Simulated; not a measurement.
The vibrational modes at Γ computed for BeHg (hypothetical), space group Pm-3m.

Level of theory: DFT PBEsol, scalar-relativistic, plane waves, PAW. Settings: cutoff 420 eV, 16×16×16 k-mesh, Methfessel-Paxton occupations, smearing width 0.15 eV, 4×4×4 q-mesh. The program's warnings: vibrations at or below zero. In a metal soft modes also hang on the k-mesh and the smearing, which were not converged here.

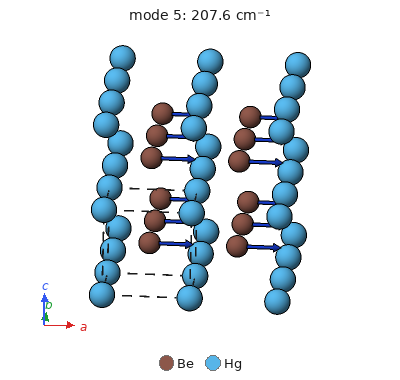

Displacement patterns of mode 5 at Γ; arrows are exaggerated. 2×3×2 cells are drawn. Some periodic images of atoms are drawn too.

Q: Describe the result.

2 atoms give 6 modes, of which three are translations at zero and 3 are optical. In the optical mode the centre of mass rests, so Be takes the share M(Hg)/(M(Be) + M(Hg)) = 96 % of the kinetic energy. The highest mode in this list at Γ, 207.6 cm⁻¹, is mostly motion of Be (96 % of the kinetic energy).

No LO-TO term. The modes at Γ (shares of kinetic energy by element, %):

```csv
mode,frequency (cm⁻¹),symmetry,Be %,Hg %
1,0.0,T1u,4,96
2,0.0,T1u,4,96
3,0.0,T1u,4,96
4,207.6,T1u,96,4
5,207.6,T1u,96,4
6,207.6,T1u,96,4
```

Measured cost of this study's runs, whether or not they are used above (PBEsol, BeHg, 2 atoms, cutoff 420 eV), all on 4 threads of Arm Neoverse V1, shared host:

| run | k-mesh | q-mesh | runs | wall time |
| --- | --- | --- | --- | --- |
| SCF | 6×6×6 | – | 1 | 0.94 s |
| cell relaxation | 6×6×6 | – | 1 | 1.2 s |
| cell relaxation | 14×14×14 | – | 1 | 3.9 s |
| cell relaxation | 16×16×16 | – | 1 | 5.7 s |
| DFPT phonons | 16×16×16 | 4×4×4 | 6 | 6.1 to 6.6 min each |
| SCF | 16×16×16 | – | 5 | 1.1 to 2 s each |

[Logs are printed without paths, hosts, clocks, repeated set-up lines and the standing remarks that a program may print on its own settings, such as how far it seeks lower states.]

[Hosts, paths, dates, database ids (printed as entryN), source tags and the programs' standing remarks are cut or masked in the printed files.]

[A step with changed settings may run another functional than the one named; its input shows which.]
